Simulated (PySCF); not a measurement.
## C4H7BrSi: NMR shielding calculation

The run: NMR shielding calculation of C4H7BrSi, SMILES [SiH3][C@]1(Br)C=CC1. Method and program: GIAO PBE0/pcSseg-1 NMR shielding, non-relativistic, gas phase (PySCF 2.14.0).

The geometry comes from this level: GFN2-xTB, coordinate held. Figures and captions count atoms from 1; the log counts them from 0 in places.

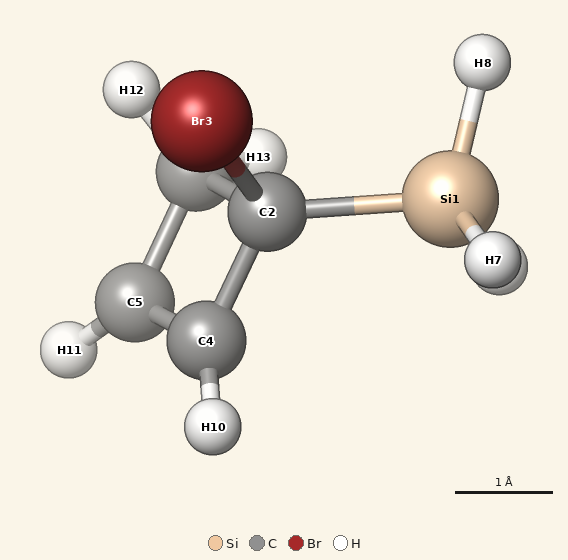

Fig. 1: The input geometry (ball-and-stick view, seen at a tilt; atoms are numbered from 1 in the order of the input). Bond lengths as drawn: Br–C 1.98 Å, C–C 1.33 to 1.55 Å, C–H 1.07 to 1.09 Å, C–Si 1.91 Å and H–Si 1.46 Å.

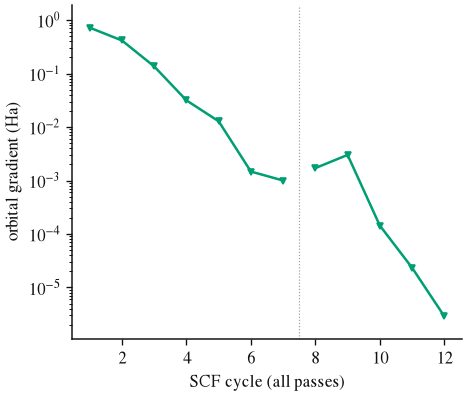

Fig. 2: Convergence of the self-consistent field: orbital gradient against the SCF cycle. The dotted line marks the change from a coarse to the final integration grid. The first 7 cycles use a coarse grid, the final grid takes over at cycle 8, and the field converges after 12 cycles in all.

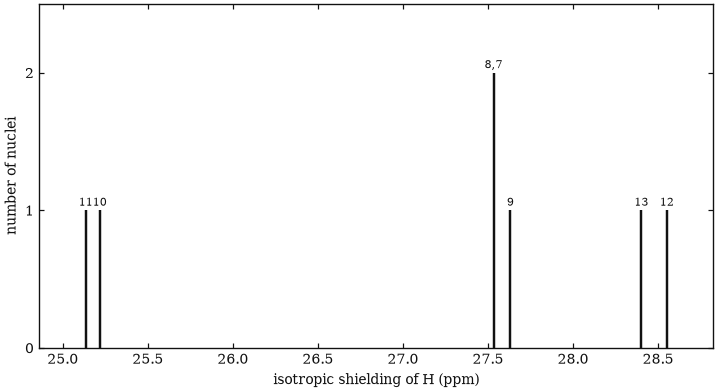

Fig. 3: Isotropic shieldings of the hydrogen nuclei in this fixed geometry, labelled by atom number; shielding grows to the right, so chemical shift grows to the left. The least shielded is H11 (25.1 ppm), the most shielded H12 (28.6 ppm).

The input and output of the run follow.

The input
```
{"job": {"kind": "nmr", "xc": "PBE0", "basis": "pcSseg-1", "every": 1, "pop": false}, "charge": 0, "multiplicity": 1}
Si    -1.846772    -0.158393     0.371077
C     -0.140898     0.068054    -0.454556
Br    -0.482375     0.692257    -2.299327
C      0.852979    -1.047910    -0.400366
C      1.825443    -0.282852     0.092638
C      0.939856     0.919053     0.267261
H     -2.581684    -1.145830    -0.412751
H     -2.507377     1.143157     0.359249
H     -1.599576    -0.627804     1.734705
H      0.790106    -2.059580    -0.757235
H      2.835009    -0.467476     0.413072
H      1.244544     1.827412    -0.252785
H      0.698502     1.161578     1.301876
```

The first line tells a small driver script what to run in PySCF; the rest is the geometry in Å.

Launch command:
```bash
OMP_NUM_THREADS=1 python <driver script> task.json out
```

Log
```
coarse grid: 51768 points
cycle   1  E = -3019.2731708254  dE = -5.179e-01  |g| = 7.217e-01  |ddm| = 3.453e+00
cycle   2  E = -3019.2788038395  dE = -5.633e-03  |g| = 4.153e-01  |ddm| = 5.447e-01
cycle   3  E = -3019.2970042066  dE = -1.820e-02  |g| = 1.359e-01  |ddm| = 3.938e-01
cycle   4  E = -3019.3011283407  dE = -4.124e-03  |g| = 3.155e-02  |ddm| = 1.685e-01
cycle   5  E = -3019.3013565426  dE = -2.282e-04  |g| = 1.282e-02  |ddm| = 4.027e-02
cycle   6  E = -3019.3013971196  dE = -4.058e-05  |g| = 1.471e-03  |ddm| = 1.110e-02
cycle   7  E = -3019.3013974665  dE = -3.469e-07  |g| = 9.991e-04  |ddm| = 3.026e-03
final grid: 107440 points
cycle   8  E = -3019.3013692366  dE =  4.667e-07  |g| = 1.706e-03  |ddm| = 3.046e-03
cycle   9  E = -3019.3013676609  dE =  1.576e-06  |g| = 3.011e-03  |ddm| = 4.684e-03
cycle  10  E = -3019.3013699866  dE = -2.326e-06  |g| = 1.437e-04  |ddm| = 2.951e-03
cycle  11  E = -3019.3013699916  dE = -4.964e-09  |g| = 2.343e-05  |ddm| = 1.238e-04
cycle  12  E = -3019.3013699917  dE = -1.173e-10  |g| = 2.895e-06  |ddm| = 2.505e-05
converged SCF energy = -3019.3013699917

GIAO shielding tensors (ppm)
atom      isotropic    diamagn.    paramagn.     s11        s22        s33       span
  0 Si     407.803     878.842    -471.039    377.230    387.014    459.164     81.934
  1 C      126.887     247.688    -120.801     98.363    126.022    156.277     57.914
  2 Br    1992.558    3122.459   -1129.902   1336.790   1684.517   2956.366   1619.576
  3 C       32.343     251.451    -219.108    -71.012     29.995    138.044    209.056
  4 C       38.050     254.878    -216.828    -74.777     37.314    151.613    226.391
  5 C      136.418     246.890    -110.472    109.136    142.854    157.264     48.127
  6 H       27.542      28.550      -1.008     23.850     26.404     32.371      8.521
  7 H       27.523      28.493      -0.969     24.053     26.250     32.268      8.215
  8 H       27.632      28.558      -0.926     23.912     25.462     33.522      9.610
  9 H       25.218      31.747      -6.529     24.373     24.802     26.479      2.106
 10 H       25.136      31.205      -6.069     23.608     24.290     27.509      3.901
 11 H       28.552      29.407      -0.855     24.295     28.631     32.729      8.434
 12 H       28.402      29.710      -1.308     25.121     27.437     32.647      7.525
```

Key numbers

- outcome: converged
- total energy: −3019.301370 hartree
- HOMO: −7.42 eV
- LUMO: −0.87 eV
- dipole moment: 2.04 D
- isotropic shielding, Si: 407.8 ppm
- isotropic shielding, C: 32.3 to 136.4 ppm
- isotropic shielding, Br: 1992.6 ppm
- isotropic shielding, H: 25.1 to 28.6 ppm
- hardware: 1 CPU thread, shared host
- wall time: 21 s
- peak memory: 0.84 GiB

Remarks

Spin–orbit coupling is left out, which matters for the heavy atoms.

Hardware used: one thread of Arm Neoverse V1. The machine was shared with other jobs.
